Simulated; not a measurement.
## Electronic structure of CH₄Cl₂OSi···H₃Si···H₃O in real space

```xyz
17

Si   -0.5176    0.4880    0.0281
Si    1.9009   -0.0316   -0.5726
Cl   -2.2409    0.1622   -1.1594
Cl    0.1066    2.2715   -1.0962
C    -0.8973    1.4401    1.5891
H    -0.4285   -2.0880   -0.5397
O    -0.5132   -1.1234    0.7503
H     0.4461   -0.9899   -1.2397
O    -0.1092   -2.0667   -1.5011
H     2.1358    0.7925    0.6447
H     2.5315   -1.3584   -0.3025
H     2.5016    0.5861   -1.7741
H    -1.5056    0.8668    2.2933
H     0.0416    1.7013    2.0849
H    -1.4098    2.3692    1.3403
H    -1.1494   -1.2209    1.4645
H    -0.8925   -1.7989   -2.0100
```

A transition-state structure; geometry: PBE0-D4/def2-TZVP.

All numbers below come from RKS PBE0-D4/def2-TZVPP.

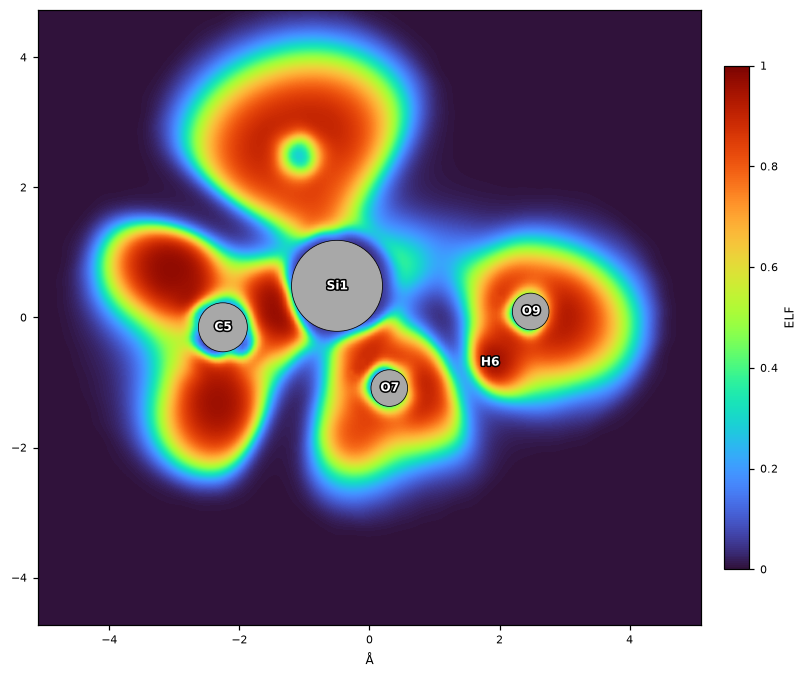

Figure 1. ELF on the plane of atoms C5, Si1 and O7. Grey discs cover the atomic cores.

Question: Read the bonding off the picture.

Answer: Atoms in the plane: Si, C, H and O.
Si–O (1.77 Å): the ELF peaks at about 0.90 between the atoms: a shared but strongly polarised pair.
C–Si (1.87 Å): the ELF peaks at about 0.95 between the atoms; a covalent bond.
The ELF also peaks beside O9 and Cl4, away from the bonds: lone-pair regions.

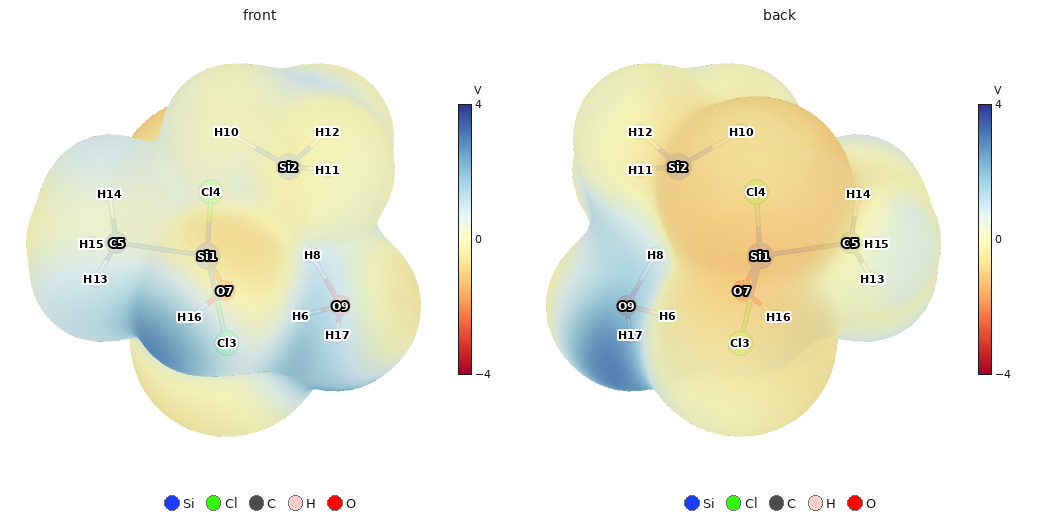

Figure 2. The electrostatic potential painted on the density surface at 0.002 e/bohr³, seen from the front and from behind; red is negative and blue positive.

Question: Which sites attract a positive test charge, and which a negative one?

Answer: A positive charge is drawn to the negative regions and a negative charge to the positive ones. The most negative region (about −1.1 V) lies over Cl4, the most positive (about +3.0 V) over H17.

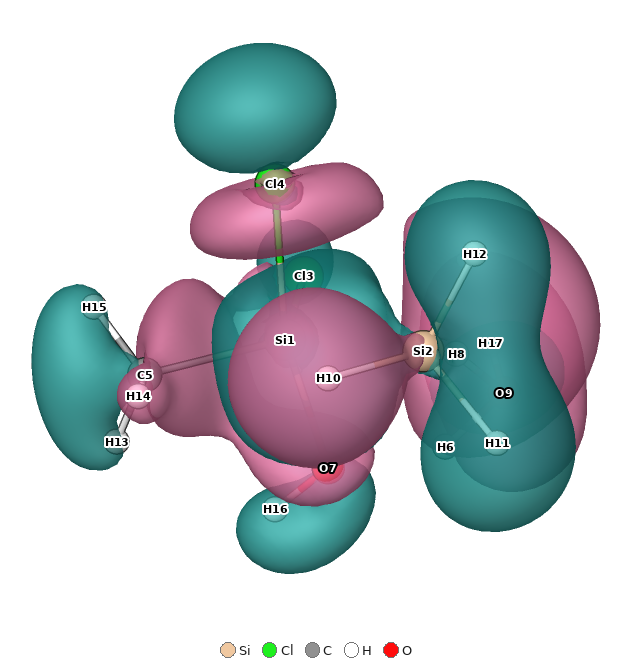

Figure 3. One frontier orbital at ±0.05 Å⁻³ᐟ² (teal and pink are the two phases), seen from one side.

Question: Which orbital is it: HOMO or LUMO?

Answer: The LUMO, at −1.20 eV. It lies mainly on Si1 (about 25 %), Si2 (about 20 %), H8 (about 10 %), Cl4 (about 10 %) and O9 (about 10 %).

The PBE0-D4/def2-TZVPP run behind this (17 atoms in its input) took 5 s on one NVIDIA H100 GPU, with 4 threads of AMD EPYC 7R13. The command was `dft run in.yaml --threads 4 --pin off --events-out ev --progress --plain --max-ram 66560MiB --backend cuda --devices 0, --max-vram 37GiB`. The host and GPU were shared, and the program was a development build.
